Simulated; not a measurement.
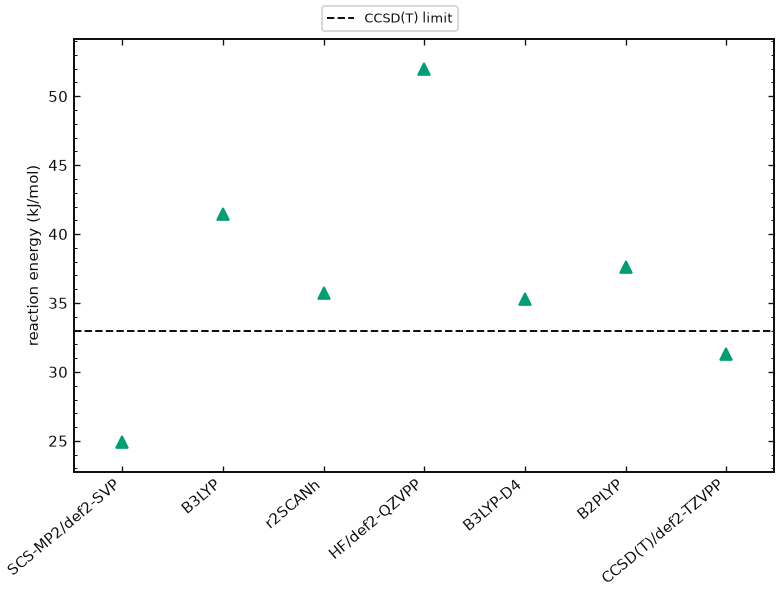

Electronic reaction energy of BSiH₄O₂F (OB(F)O[SiH3]) + SiN₂H₆ (NN[SiH3]) → Si₂N₂H₈ (NN([SiH3])[SiH3]) + BH₂O₂F (OB(O)F) (SMILES in brackets) at several levels (functionals in def2-TZVPP unless a basis is named), isolated molecules at PBE0-D4 triple-zeta geometries, minima by their frequencies, no zero-point or thermal terms. The line is frozen-core CCSD(T) at the basis limit (MP2 extrapolated from triple and quadruple zeta, plus CCSD(T) less MP2 in a smaller set). B2PLYP holds a correlation term that converges slowly with the basis, so part of the distance to the limit is basis error. No dispersion term is added to B3LYP, r2SCANh and B2PLYP. The distance of SCS-MP2/def2-SVP and CCSD(T)/def2-TZVPP to the limit includes basis error.

What do zero-point energy and temperature add?

Answer. Zero-point change 0.3 kJ/mol; at 298.15 K and 1 bar the CCSD(T) limit plus thermal terms gives an enthalpy of reaction of 31.6 and a free energy of 37.7 kJ/mol (harmonic PBE0-D4 modes, ideal gas).

Give the values.

Answer.
```
             level  kJ/mol  less CCSD(T) limit
  SCS-MP2/def2-SVP    24.9                −8.0
             B3LYP    41.4                 8.5
           r2SCANh    35.7                 2.7
     HF/def2-QZVPP    52.0                19.0
          B3LYP-D4    35.3                 2.3
            B2PLYP    37.6                 4.7
CCSD(T)/def2-TZVPP    31.3                −1.7
     CCSD(T) limit    33.0                 0.0
```

Caveats: one conformer of each flexible molecule.
